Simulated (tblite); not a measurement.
**Energy and gradient calculation, with input and output: C3H5B**

The run: energy and gradient calculation of C3H5B, multiplicity 3. Method and program: GFN1-xTB, U-SCC (tblite 0.8.0).

The geometry is that of the parent species in another charge or spin state. The geometry comes from this level: GFN2-xTB.

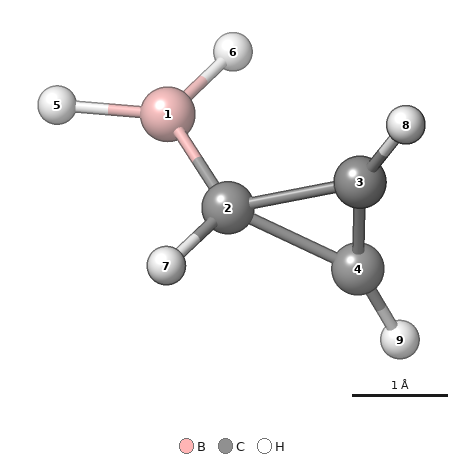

The structure (ball-and-stick view, seen at a tilt; atoms are numbered from 1 in the order of the input).

Input (xtb_job.py)
```python
"""GFN1-xTB energy and gradient"""
import json
import numpy as np
from tblite.interface import Calculator
from tblite.interface import symbols_to_numbers

geometry = """
B     -0.530390     1.176660    -0.655140
C      0.470150     0.114350    -0.195300
C      0.017640    -1.327330     0.094460
C      0.272870    -0.627910     1.139530
H     -0.181530     2.065830    -1.331080
H     -1.651510     1.095770    -0.326530
H      1.513280     0.198290    -0.507530
H     -0.273060    -2.217230    -0.403650
H      0.362540    -0.478440     2.185240
"""
lines = [l.split() for l in geometry.strip().splitlines()]
symbols = [l[0] for l in lines]
numbers = np.array(symbols_to_numbers(symbols))
positions = np.array([l[1:4] for l in lines], float) / 0.52917721

xtb = Calculator("GFN1-xTB", numbers, positions, charge=0, uhf=2)
xtb.set("accuracy", 0.1)
xtb.add("spin-polarization", 1.0)
result = xtb.singlepoint()

print(f"Energy: {result.get('energy') * 27.211386:.8f} eV")
eps = np.atleast_2d(result.get("orbital-energies")) * 27.211386
occ = np.atleast_2d(result.get("orbital-occupations"))
filled = occ.sum(axis=0) if eps.shape[0] == 1 else occ[0]
homo = np.nonzero(filled > 0.5)[0].max()
print("  MO   occupation   energy/eV")
for i in range(max(0, homo - 4), min(eps.shape[1], homo + 5)):
    print(f"{i + 1:4d} {filled[i]:10.4f} {eps[0, i]:12.4f}")
mu = result.get("dipole") * 2.541746
print(f"dipole: {np.linalg.norm(mu):.4f} D, components " + " ".join(f"{c:.4f}" for c in mu))
q = result.get("charges")
g = result.get("gradient")
print("atom     charge      dE/dx        dE/dy        dE/dz   (Eh/bohr)")
for i, s in enumerate(symbols):
    print(f"{s:<2}{i + 1:<3} {q[i]:9.4f} {g[i, 0]:12.7f} {g[i, 1]:12.7f} {g[i, 2]:12.7f}")
print(f"gradient norm {np.linalg.norm(g):.6f} Eh/bohr")
out = {k: np.asarray(result.get(k)).tolist() for k in ("energy", "gradient", "charges", "dipole", "orbital-energies", "orbital-occupations")}
out.update(symbols=symbols, positions=(positions * 0.529177210903).tolist())
json.dump(out, open("results.json", "w"))
```

Run on 1 thread of Intel Xeon @ 2.70GHz, 189 GiB of memory available, shared host.

Run as:
```bash
python xtb_job.py
```

What the program printed
```
------------------------------------------------------------
  cycle        total energy    energy error   density error
------------------------------------------------------------
      1     -10.09000103192  -1.0280237E+01   4.9898784E-01
      2     -9.866238570007   2.2376246E-01   3.8374889E-01
      3     -9.966870323135  -1.0063175E-01   2.8021030E-01
      4     -10.07286547939  -1.0599516E-01   1.3861583E-01
      5     -10.11565446347  -4.2788984E-02   9.2840861E-02
      6     -10.13735468057  -2.1700217E-02   5.4498506E-02
      7     -10.13567515516   1.6795254E-03   5.8096476E-02
      8     -10.15040292435  -1.4727769E-02   1.2556426E-02
      9     -10.15041925775  -1.6333397E-05   6.0452131E-03
     10     -10.14992051087   4.9874688E-04   1.2092852E-02
     11     -10.15050865180  -5.8814092E-04   2.6374242E-03
     12     -10.15049536963   1.3282165E-05   2.2320758E-03
     13     -10.15051965227  -2.4282637E-05   9.3955446E-04
     14     -10.15052024029  -5.8801901E-07   2.3489159E-04
     15     -10.15052009519   1.4509719E-07   2.2931993E-04
     16     -10.15052027075  -1.7555990E-07   4.1217368E-05
     17     -10.15052027597  -5.2166289E-09   8.4754043E-06
     18     -10.15052027621  -2.3818103E-10   4.2745502E-06
     19     -10.15052027625  -4.7680970E-11   5.4870013E-07
------------------------------------------------------------

 total:                                   0.007 sec
Energy: -276.20972534 eV
  MO   occupation   energy/eV
   7     1.0000     -13.3108
   8     1.0000     -12.6911
   9     1.0000     -11.9761
  10     1.0000     -11.8391
  11     0.9999      -7.4535
  12     0.0001      -6.9917
  13     0.0000      -3.0684
  14     0.0000      -2.9673
  15     0.0000      -2.7539
dipole: 2.3549 D, components 1.1927 -1.8104 0.9194
atom     charge      dE/dx        dE/dy        dE/dz   (Eh/bohr)
B 1      0.0213    0.0158996   -0.0069662    0.0006645
C 2     -0.0282   -0.0066659    0.0636203   -0.0412069
C 3     -0.0170    0.0133025    0.0452022    0.1297937
C 4     -0.0171   -0.0397128   -0.1000933   -0.0862790
H 5     -0.0605   -0.0087255   -0.0024026    0.0037717
H 6     -0.0781    0.0048775    0.0042340   -0.0039544
H 7      0.0628    0.0045932   -0.0062032    0.0030772
H 8      0.0583    0.0091139    0.0036914    0.0007962
H 9      0.0585    0.0073176   -0.0010826   -0.0066630
gradient norm 0.211228 Eh/bohr
```

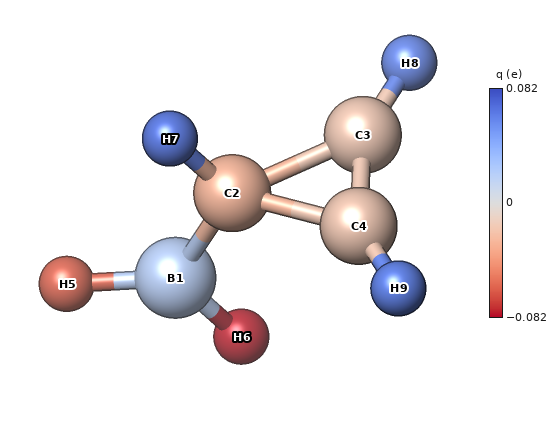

Mulliken charges, as the colour of each atom (ball-and-stick view, seen at a tilt; atoms are numbered from 1 in the order of the input). By element: B +0.02, C −0.03 to −0.02 and H −0.08 to +0.06 e.

Summary

- outcome: converged
- total energy: −10.150520 hartree
- basis functions: 26
- largest force: 7.100 eV/Å
- dipole moment: 2.35 D
- peak memory: 0.068 GiB

The tblite run behind this (9 atoms in its input) took 0.15 s of wall time on one thread of Intel Xeon at 2.7 GHz. The machine was shared with other jobs, which can slow a run.
